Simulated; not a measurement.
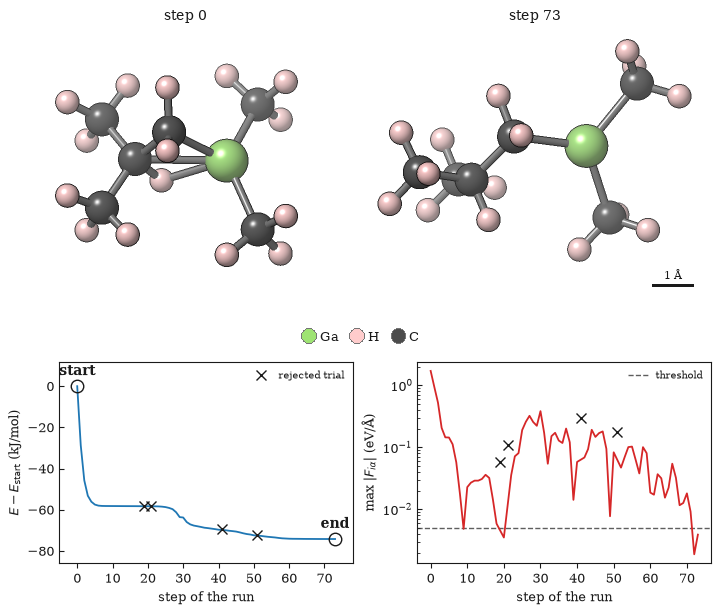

First and last geometry of a relaxation of C$_{6}$H$_{15}$Ga (started from a transition state, displaced along its imaginary mode), with the history of the run. Style: ball-and-stick. Shown at a tilt.

Computed with an electronic-structure code, RKS PBE0-D4/def2-TZVP.

The input:
```yaml
crystal:
  periodic: [false, false, false]
  atoms:
    - {symbol: Ga, position_ang: [-1.012176, -0.602339, -0.311709]}
    - {symbol: H, position_ang: [0.796915, -0.313826, -0.559725]}
    - {symbol: C, position_ang: [-1.134166, -2.385760, 0.530987]}
    - {symbol: C, position_ang: [-1.873021, 0.130697, -1.932528]}
    - {symbol: C, position_ang: [-0.488994, 0.781886, 0.945319]}
    - {symbol: C, position_ang: [0.844795, 0.525699, 0.283581]}
    - {symbol: C, position_ang: [1.894395, -0.082089, 1.207239]}
    - {symbol: C, position_ang: [1.371660, 1.698422, -0.535796]}
    - {symbol: H, position_ang: [-1.120797, -3.231636, -0.150489]}
    - {symbol: H, position_ang: [-0.371073, -2.527133, 1.297518]}
    - {symbol: H, position_ang: [-2.105829, -2.366797, 1.038785]}
    - {symbol: H, position_ang: [-2.901552, 0.333356, -1.610824]}
    - {symbol: H, position_ang: [-1.433713, 1.083370, -2.231175]}
    - {symbol: H, position_ang: [-1.907874, -0.534480, -2.790700]}
    - {symbol: H, position_ang: [-0.949542, 1.762371, 0.754472]}
    - {symbol: H, position_ang: [-0.575399, 0.488249, 2.001816]}
    - {symbol: H, position_ang: [2.278915, 0.640539, 1.937784]}
    - {symbol: H, position_ang: [1.461301, -0.914371, 1.764209]}
    - {symbol: H, position_ang: [2.725323, -0.452383, 0.605442]}
    - {symbol: H, position_ang: [1.725765, 2.524257, 0.093768]}
    - {symbol: H, position_ang: [0.579508, 2.089162, -1.176340]}
    - {symbol: H, position_ang: [2.195464, 1.352705, -1.161535]}
basis:
  gaussian: {orbitals: def2-TZVP}
hamiltonian: {xc: pbe0, dispersion: d4}
relax: {f_tol: 0.005, max_steps: 200}
```

Read the history and describe the run.

Answer. It converged. The largest move after the best rigid fit is that of H18, 2.60 Å. Largest moves by element: H 2.60 Å, C 1.51 Å, Ga 0.45 Å. Some distances before and after: Ga1–H2 1.849 → 3.108 Å, Ga1–C6 2.253 → 2.985 Å, H2–C6 1.191 → 1.098 Å, Ga1–C5 1.942 → 1.983 Å. Bonds break: Ga1–H2 (1.85 → 3.11 Å). Bond angles that change, for instance: Ga1–C5–C6 80.4° → 115.9°, C3–Ga1–C4 131.1° → 118.9°, Ga1–C3–H11 103.7° → 112.4°. Among other motions, torsion angles change about C5–C6 by about 55°, Ga1–C4 by about 30°. After 69 accepted moves (73 points after the start) the energy has fallen by 74.2 kJ/mol. The largest force component goes from 1.7 to 0.0039 eV/Å. The line search rejected the trial steps at points 19, 21, 41, 51 of the run, counted from 0. The forces were under the threshold at step 9 (counted from 0), but the run went on from there. The run took about 400 s of wall time on a shared GPU.

Hardware: one NVIDIA H100 GPU, with 4 threads (processor not recorded). The GPU was shared with other jobs. The program was a development build.
